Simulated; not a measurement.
# MoSeO (1T monolayer (Janus) type, one sheet): optics runs under varied settings

Which of these optics inputs for MoSeO (1T monolayer (Janus) type, one sheet) end well? Each is run as it stands.

Computed with an electronic-structure code (plane waves, PAW; the settings change from run to run, as each input shows, unless a step's input says otherwise).

### Step 1. The system as given

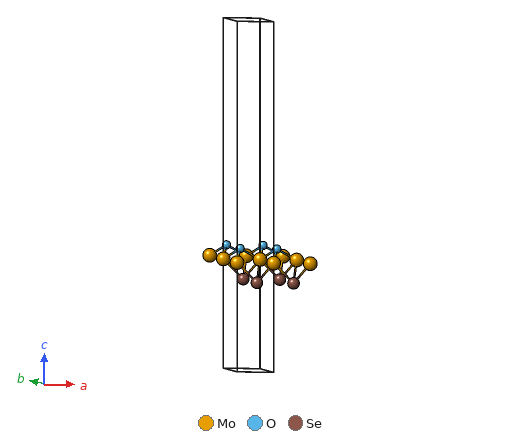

Start, viewed slightly off an axis; molybdenum amber, oxygen blue, selenium brown. 2×2×1 cells are drawn. Atoms on the faces are drawn again on the opposite ones.

Structure file:

```
CELL_PARAMETERS angstrom
3.11953 0.00000 0.00000
-1.55976 2.70159 0.00000
0.00000 0.00000 29.71423
ATOMIC_POSITIONS crystal
Mo 0.00000 0.00000 0.31166
O 0.33333 0.66667 0.34529
Se 0.66667 0.33333 0.25171
```

Cell and atoms come from an earlier r2SCAN relaxation. No spin polarisation is used; should the compound be magnetic, its bands and low-energy spectrum would differ. The cell holds one sheet and vacuum, and is periodic in the plane alone; ε, where given, is a mean over the whole height of the cell, so ε₂ and ε₁ − 1 scale inversely with that height and aren't the sheet's own values.

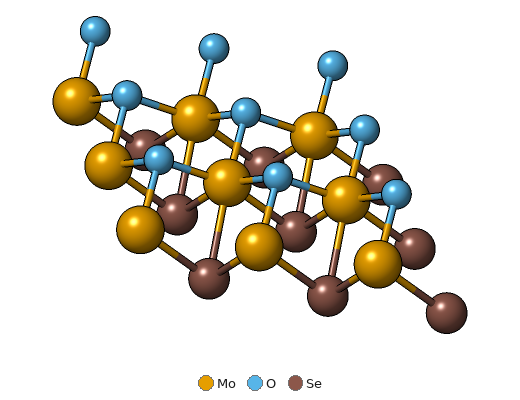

A patch of 3×3 cells of the sheet, seen at a slant, without the cell.

For scale, an earlier run with the standard settings (PBE, 9×9×1, gaussian width 0.1 eV, scissors 0 eV) gave tallest peak of ε₂: 20.7 at 0.80 eV.

### Step 2. Input 1

input.yaml

```yaml
crystal:
  lattice:
    - [3.1195298631, 0.0, 0.0]
    - [-1.5597649316, 2.7015921093, 0.0]
    - [0.0, 0.0, 29.714225764]
  atoms:
    - { symbol: Mo, position: [0.0, 0.0, 0.3116551365] }
    - { symbol: O, position: [0.3333333333, 0.6666666667, 0.3452924614] }
    - { symbol: Se, position: [0.6666666667, 0.3333333333, 0.2517080815] }
  periodic: [true, true, false]
kpoints:
  mp_grid: { grid: [1, 1, 1] }
hamiltonian:
  xc: lda
scf:
  occupations: { method: fermi_dirac, width: 0.02 }
output:
  optics:
    e_range: [0, 30]
    de: 0.2
    sigma: 0.05
    scissors: 0
    scheme: fermi_dirac
    drude_damping: 0.1
    bands: auto
```

Run with:

```console
dft run input.yaml --threads 2 --pin off --max-ram 20275MiB --backend cpu --events-out ev --progress --plain --runs-dir out
```

Standard output:

```text
Engine: dft, x86_64-unknown-linux-gnu
Pseudopotentials: kind: paw
Pseudopotential: Mo, paw, valence charge 14, recommended cutoff 420 eV (normal), Mo.paw
Pseudopotential: O, paw, valence charge 6, recommended cutoff 420 eV (normal), O.paw
Pseudopotential: Se, paw, valence charge 16, recommended cutoff 420 eV (normal), Se.paw
Functional definition: SPW92
  exchange = slater_x
  correlation = pw_c
Crystal: 3 atoms, lattice volume = 250.422 Å³
Basis set: ecut = 420 eV, 4851 PW (Γ)
Bands: 22, of which v1, the nominal top of the filled ones, is band 18 counted from 1 (17 counted from 0)
Symmetry: 6 space group operations
Space group: P3m1 (ITA 156), of the structure as read, at distance tolerance 6.3e-5 Å
k-points: 1
Non-local potential: Mo, projectors of the file, l = 0: 3, l = 1: 2, l = 2: 2, l = 3: 1
Non-local potential: O, projectors of the file, l = 0: 2, l = 1: 2, l = 2: 1
Non-local potential: Se, projectors of the file, l = 0: 2, l = 1: 2, l = 2: 3, l = 3: 1
PAW form: soft (Blöchl's): semilocal exchange-correlation on the pseudo side does not see the compensation charge
PAW frozen core: Mo, regenerated for the run's functional, and the local potential with it (the file was generated under x = pbe(κ = 0.804, μ = 0.2195149727645171), c = pbe(β = 0.06672455060314922))
PAW frozen core: O, regenerated for the run's functional, and the local potential with it (the file was generated under x = pbe(κ = 0.804, μ = 0.2195149727645171), c = pbe(β = 0.06672455060314922))
PAW frozen core: Se, regenerated for the run's functional, and the local potential with it (the file was generated under x = pbe(κ = 0.804, μ = 0.2195149727645171), c = pbe(β = 0.06672455060314922))
PAW one-centre angular grid: Mo, 590 points (default); XC on 64 Gauss nodes
PAW one-centre angular grid: O, 110 points (default); XC on 64 Gauss nodes
PAW one-centre angular grid: Se, 590 points (default); XC on 64 Gauss nodes
Initial density: superposition of atomic densities (neutral atoms: chi_scale 0, normalization atom), corrected by the library's trained network
Initial wavefunctions: pseudopotential atomic-orbital guess
Functional: x = slater, c = lda
SCF iter   1: F=—  HF=-10774.269082 eV  |F-HF|=—  |Δ(HF+E_count)|=         —  Δρ=6.52e-2  dr2=2.74e1  ethr=1.77e-3  ⟨swp⟩=11.0  Hψ=150  notcnv=0
preconditioner: auto → LDOS  [metal: Δε(μ)=0.000 eV  Ē_g=8.320 eV  σ=0.020 eV  W_gap=0.00  n_scr=18 (ndim 8)  ℏωp=10.0 eV  f_vac=0.791  D(μ)=50.01/eV (n_scr^D=854)  β→1.0]
SCF iter   2: F=—  HF=-10773.541015 eV  |F-HF|=—  |Δ(HF+E_count)|=   7.28e-1  Δρ=9.12e-2  dr2=1.59e1  ethr=1.77e-3  ⟨swp⟩=4.0  Hψ=68  notcnv=0
SCF iter   3: F=—  HF=-10775.041474 eV  |F-HF|=—  |Δ(HF+E_count)|=    1.50e0  Δρ=7.67e-2  dr2=3.56e1  ethr=1.77e-3  ⟨swp⟩=5.0  Hψ=73  notcnv=0
SCF iter   4: F=—  HF=-10772.733175 eV  |F-HF|=—  |Δ(HF+E_count)|=    2.31e0  Δρ=2.99e-2  dr2=2.37e0  ethr=1.77e-3  ⟨swp⟩=4.0  Hψ=56  notcnv=0
SCF iter   5: F=—  HF=-10772.539949 eV  |F-HF|=—  |Δ(HF+E_count)|=   1.93e-1  Δρ=2.15e-2  dr2=2.18e0  ethr=1.77e-3  ⟨swp⟩=3.0  Hψ=43  notcnv=0
SCF iter   6: F=—  HF=-10772.853229 eV  |F-HF|=—  |Δ(HF+E_count)|=   3.13e-1  Δρ=8.19e-2  dr2=6.31e1  ethr=1.77e-3  ⟨swp⟩=5.0  Hψ=80  notcnv=0  recentre
SCF iter   7: F=—  HF=-10772.435267 eV  |F-HF|=—  |Δ(HF+E_count)|=   4.18e-1  Δρ=1.53e-2  dr2=1.67e0  ethr=1.77e-3  ⟨swp⟩=5.0  Hψ=80  notcnv=0
SCF iter   8: F=—  HF=-10772.321183 eV  |F-HF|=—  |Δ(HF+E_count)|=   1.14e-1  Δρ=7.96e-3  dr2=5.32e-1  ethr=1.77e-3  ⟨swp⟩=3.0  Hψ=30  notcnv=0
SCF iter   9: F=—  HF=-10772.447199 eV  |F-HF|=—  |Δ(HF+E_count)|=   1.26e-1  Δρ=4.71e-2  dr2=1.84e1  ethr=1.48e-3  ⟨swp⟩=3.0  Hψ=32  notcnv=0  recentre
SCF iter  10: F=—  HF=-10772.340398 eV  |F-HF|=—  |Δ(HF+E_count)|=   1.07e-1  Δρ=9.36e-3  dr2=6.13e-1  ethr=1.48e-3  ⟨swp⟩=3.0  Hψ=30  notcnv=0
SCF iter  11: F=—  HF=-10772.330995 eV  |F-HF|=—  |Δ(HF+E_count)|=   9.40e-3  Δρ=7.95e-3  dr2=5.11e-1  ethr=1.48e-3  ⟨swp⟩=2.0  Hψ=23  notcnv=0
SCF iter  12: F=—  HF=-10772.321404 eV  |F-HF|=—  |Δ(HF+E_count)|=   9.59e-3  Δρ=6.56e-3  dr2=3.10e-1  ethr=1.42e-3  ⟨swp⟩=3.0  Hψ=31  notcnv=0
SCF iter  13: F=—  HF=-10772.315908 eV  |F-HF|=—  |Δ(HF+E_count)|=   5.50e-3  Δρ=2.99e-3  dr2=6.00e-2  ethr=8.62e-4  ⟨swp⟩=3.0  Hψ=32  notcnv=0
SCF iter  14: F=—  HF=-10772.318023 eV  |F-HF|=—  |Δ(HF+E_count)|=   2.11e-3  Δρ=5.62e-3  dr2=2.24e-1  ethr=1.67e-4  ⟨swp⟩=2.0  Hψ=34  notcnv=0  recentre
SCF iter  15: F=—  HF=-10772.314158 eV  |F-HF|=—  |Δ(HF+E_count)|=   3.87e-3  Δρ=1.66e-3  dr2=2.16e-2  ethr=1.67e-4  ⟨swp⟩=1.0  Hψ=22  notcnv=0
SCF iter  16: F=—  HF=-10772.313987 eV  |F-HF|=—  |Δ(HF+E_count)|=   1.70e-4  Δρ=2.34e-4  dr2=4.49e-4  ethr=6.00e-5  ⟨swp⟩=2.0  Hψ=23  notcnv=0
SCF iter  17: F=—  HF=-10772.314113 eV  |F-HF|=—  |Δ(HF+E_count)|=   1.26e-4  Δρ=7.55e-4  dr2=2.53e-3  ethr=1.25e-6  ⟨swp⟩=2.0  Hψ=29  notcnv=0
SCF iter  18: F=—  HF=-10772.314110 eV  |F-HF|=—  |Δ(HF+E_count)|=   3.12e-6  Δρ=8.00e-4  dr2=6.19e-3  ethr=1.25e-6  ⟨swp⟩=2.0  Hψ=23  notcnv=0  recentre
SCF iter  19: F=—  HF=-10772.314104 eV  |F-HF|=—  |Δ(HF+E_count)|=   6.24e-6  Δρ=2.93e-4  dr2=4.76e-4  ethr=1.25e-6  ⟨swp⟩=1.0  Hψ=22  notcnv=0
SCF iter  20: F=—  HF=-10772.314100 eV  |F-HF|=—  |Δ(HF+E_count)|=   4.58e-6  Δρ=2.11e-4  dr2=2.26e-4  ethr=1.25e-6  ⟨swp⟩=2.0  Hψ=23  notcnv=0
SCF iter  21: F=—  HF=-10772.314116 eV  |F-HF|=—  |Δ(HF+E_count)|=   1.62e-5  Δρ=3.05e-4  dr2=1.00e-3  ethr=6.26e-7  ⟨swp⟩=1.0  Hψ=22  notcnv=0  recentre
SCF iter  22: F=—  HF=-10772.314109 eV  |F-HF|=—  |Δ(HF+E_count)|=   7.08e-6  Δρ=5.45e-5  dr2=3.75e-5  ethr=6.26e-7  ⟨swp⟩=1.0  Hψ=22  notcnv=0
SCF iter  23: F=—  HF=-10772.314120 eV  |F-HF|=—  |Δ(HF+E_count)|=   1.17e-5  Δρ=2.79e-5  dr2=6.59e-6  ethr=1.04e-7  ⟨swp⟩=2.0  Hψ=27  notcnv=0
SCF iter  24: F=—  HF=-10772.314118 eV  |F-HF|=—  |Δ(HF+E_count)|=   2.10e-6  Δρ=1.66e-5  dr2=5.22e-7  ethr=1.83e-8  ⟨swp⟩=3.0  Hψ=40  notcnv=0
SCF iter  25: F=—  HF=-10772.314116 eV  |F-HF|=—  |Δ(HF+E_count)|=   2.20e-6  Δρ=6.24e-6  dr2=3.86e-8  ethr=1.45e-9  ⟨swp⟩=2.0  Hψ=27  notcnv=0
SCF iter  26: F=—  HF=-10772.314117 eV  |F-HF|=—  |Δ(HF+E_count)|=   8.18e-7  Δρ=4.44e-6  dr2=1.24e-7  ethr=1.07e-10  ⟨swp⟩=2.0  Hψ=41  notcnv=0
SCF iter  27: F=—  HF=-10772.314117 eV  |F-HF|=—  |Δ(HF+E_count)|=   3.66e-7  Δρ=2.09e-6  dr2=9.59e-9  ethr=1.07e-10  ⟨swp⟩=3.0  Hψ=46  notcnv=0
SCF iter  28: F=—  HF=-10772.314117 eV  |F-HF|=—  |Δ(HF+E_count)|=   8.96e-8  Δρ=4.53e-6  dr2=4.52e-8  ethr=2.67e-11  ⟨swp⟩=3.0  Hψ=43  notcnv=0  recentre
SCF iter  29: F=—  HF=-10772.314117 eV  |F-HF|=—  |Δ(HF+E_count)|=   7.69e-8  Δρ=5.59e-7  dr2=1.69e-9  ethr=2.67e-11  ⟨swp⟩=3.0  Hψ=31  notcnv=0
SCF iter  30: F=—  HF=-10772.314117 eV  |F-HF|=—  |Δ(HF+E_count)|=   1.61e-8  Δρ=2.78e-7  dr2=5.78e-10  ethr=4.68e-12  ⟨swp⟩=3.0  Hψ=47  notcnv=0
SCF iter  31: F=—  HF=-10772.314117 eV  |F-HF|=—  |Δ(HF+E_count)|=  8.55e-11  Δρ=2.01e-7  dr2=1.21e-10  ethr=1.61e-12  ⟨swp⟩=2.0  Hψ=35  notcnv=0
SCF iter  32: F=—  HF=-10772.314117 eV  |F-HF|=—  |Δ(HF+E_count)|=  9.62e-10  Δρ=1.44e-7  dr2=1.41e-10  ethr=1.00e-12  ⟨swp⟩=2.0  Hψ=30  notcnv=0
SCF iter  33: F=—  HF=-10772.314117 eV  |F-HF|=—  |Δ(HF+E_count)|=  6.55e-11  Δρ=7.50e-8  dr2=1.27e-11  ethr=1.00e-12  ⟨swp⟩=2.0  Hψ=33  notcnv=0
SCF iter  34: F=—  HF=-10772.314117 eV  |F-HF|=—  |Δ(HF+E_count)|=  2.35e-10  Δρ=4.42e-8  dr2=1.16e-11  ethr=1.00e-12  ⟨swp⟩=8.0  Hψ=81  notcnv=0
SCF iter  35: F=-10772.314117 eV  HF=-10772.314117 eV  |F-HF|=2.91e-11  |Δ(HF+E_count)|=  2.55e-11  Δρ=1.09e-8  dr2=1.35e-13  ethr=1.00e-12  ⟨swp⟩=2.0  Hψ=61  notcnv=0
SCF 1 converged in 35 iterations: F = -10772.314117 eV  dr2 = 1.35e-13
NSCF: frozen V_eff on 1 k-points
Optics k sum: 0 of 1 k-points
[...]
NSCF: frozen V_eff on 1 k-points
Optics k sum: 0 of 1 k-points
[...]
output.optics: what the bands over the 298 summed would add to eps1, eps2 and the energy-loss function is held between a lower and an upper bound (4 Lanczos steps). eps1, eps2 and their loss function (loss_summed_bands) are given on every row as the summed bands alone make them. Along an axis, on a row where the two bounds hold the loss function to about 1 % of the greater of itself and 0.5 % of |1/eps|, its cell (loss_completed) is given, with the completed eps1 and eps2 that it is formed of (a cell that is left empty reads nan in the table and null in the record). The two bounds hold it so along every axis on all 150 rows up to 30.000 eV. The run works to bound the rows up to 30.009 eV and no higher ones: a peak of the loss function over that energy may be left empty with no warning. To have the run work for it, set output.optics.bands.spectra_wanted_up_to to a higher energy. To bound the rows up to 30.009 eV, whichever of them the table shows (the first pass's bands fell short of that, or broke a premise of the two bounds), the run solved the spectra's band pass at 165 and 298 bands: the last count reaches them. perfect_screening_sum, loss_f_sum_n_eff and, beside carriers, perfect_screening_limit are those of loss_summed_bands: over the bounded function the two sums would run over rows that are not all bounded, and lack what the bands left out lay past the top of the energy grid. Bounded is said of the bands left out alone, which are those that the basis at basis.ecutwfc holds: it says nothing of that cutoff, of the k-point mesh, of what the sum inside its cells errs by (eps2_relative_error), of the factors of all_electron_strengths, nor of how far the SCF is converged. The bands left out are taken at the k-points, and what their mean over the points' cells stands off that by is in neither bound: what is assumed of it, which the test of a row counts in, is 0.16 % of |eps| at the most among the values given; a lone k-point or star has no spread of its own, and two or three are taken to part by no less than one; an output.optics.nscf_kmesh whose points fall into four stars or more gives its own (unshifted, two points a side of a simple cubic cell, which gave two of 64 atoms their empty rows back, and three of a face- or body-centred one)
SCF converged after 35 iterations
Free energy (F): -10772.314117 eV
Harris-Foulkes:  -10772.314117 eV  (|F-HF|=2.91e-11)
Internal energy: -10772.242316 eV  (E = F + TS)
E sigma→0 (E₀):  -10772.278217 eV
Entropy (-TS):   -0.071802 eV (-23.934 meV/atom)
Fermi energy:    -4.809118 eV
--- Per-component energies (eV) ---
  E_band       = -1100.133175
  E_kinetic    = 751.500606
  E_local      = -87829.238875  (includes V_loc(G=0)·N_el)
  E_nonlocal   = -389.463282
  E_hartree    = 43378.951472
  E_xc         = -358.271460
  E_vxc        = -420.190219  (∫ρ·V_xc dr)
  E_paw        = -5064.258662  (= ΣΔE_a)
  E_vpaw       = 29.353681  (= ΣTr[D̂ρ^β])
  E_aug_tail   = 0.001961  (compensation charges beyond the density's cutoff)
  E_ewald      = 38735.748823
  E_core_change = 2.787100  (= ΣΔE_core)
  E_smearing   = -0.071802  (= −TS)
  E_closure    = 0.000000  (closes the sum)
  Σ components = -10772.314117   (vs F -10772.314117, Δ=0.00e0)
--- Band table (eV) ---
  k-point 0: bands = ["-65.4826", "-53.0073", "-52.9610", "-52.9610", "-52.8876", "-52.8876", "-40.0494", "-39.3731", "-39.3731", "-24.2391", "-20.1657", "-11.7358", "-10.6869", "-10.6869", "-9.0279", "-4.8671", "-4.8671", "-4.8133", "-4.8133", "-4.6739", "-1.6656", "-0.7099"]
  the weakly bound empty levels are not read free of the cell's end (no_gap_told)
```

It took 36 s on 2 threads of AMD EPYC 7R13 (Zen 3), shared host; peak memory 0.77 GiB.

From the head of optics.tsv:

```
# eps2_relative_error = 0.3407
# drude_weight_relative_error = 1.7192
# drude_damping_ev = 1e-1
# drude_plasma_energy_squared_ev2(xx yy zz xy xz yz) = 1.019938 1.019938 0.000000 -0.000000 0.000000 0.000000
# drude_plasma_energy_ev(xx yy zz) = 1.009920 1.009920 0.000000
# f_sum_n_eff(xx yy zz) = 26.358306 26.358306 26.127540 of n_electrons = 36.000000
# n_bands = 298
# n_bands_set_by = photon_energy
# valid_up_to_ev = 42.419666
```

The dielectric function from optics.tsv (yy equals xx), one row in 5 (narrow peaks fall between the rows):

```csv
E (eV),ε₂ xx,ε₂ zz,ε₁ xx,ε₁ zz
0.20,25.75,0.01,-9.42,2.40
1.20,8.30,0.21,1.30,2.47
2.20,1.62,0.26,0.18,2.45
3.20,1.22,0.44,0.93,2.73
4.20,1.81,0.90,1.52,2.98
5.20,0.54,1.42,1.25,2.00
6.20,1.03,1.26,2.29,1.48
7.20,1.81,2.17,0.76,2.36
8.20,0.80,1.22,0.71,0.66
9.20,1.41,1.89,1.08,1.06
10.20,0.91,1.03,0.19,0.22
11.20,0.62,0.70,0.50,0.58
12.20,0.41,0.41,0.55,0.52
13.20,0.32,0.40,0.65,0.56
14.20,0.28,0.30,0.69,0.61
15.20,0.27,0.26,0.74,0.70
16.20,0.24,0.23,0.71,0.68
17.20,0.19,0.18,0.75,0.76
18.20,0.18,0.18,0.76,0.77
19.20,0.14,0.14,0.80,0.80
20.20,0.14,0.20,0.81,0.78
21.20,0.10,0.10,0.80,0.82
22.20,0.10,0.11,0.85,0.87
23.20,0.08,0.10,0.85,0.86
24.20,0.07,0.09,0.87,0.88
25.20,0.06,0.08,0.89,0.89
26.20,0.06,0.08,0.90,0.89
27.20,0.06,0.08,0.92,0.90
28.20,0.05,0.07,0.93,0.92
29.20,0.06,0.06,0.94,0.92
```

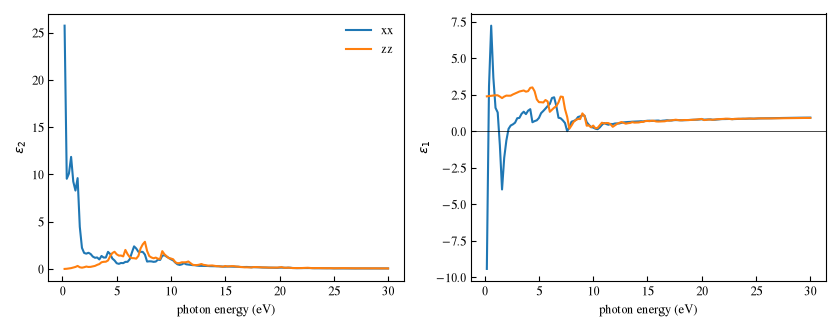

Imaginary (left) and real part (right) of the dielectric function.

Tallest peaks of ε₂ (mean of the periodic axes): 11.9 at 0.80 eV, 9.6 at 1.40 eV. At the low end of the range, 0.20 eV, ε₂ stands higher still (25.7). The bands are partly filled, so the low end hangs on the mesh and the damping. The program's own estimate of the error of ε₂ is over 5 %, so the mesh doesn't settle this spectrum.

Diagnosis: The run ends without an error, but its result can't be used. The mesh is a single k point. To mend it, use a mesh like that of the sound run.

[end of part 1 of 3]
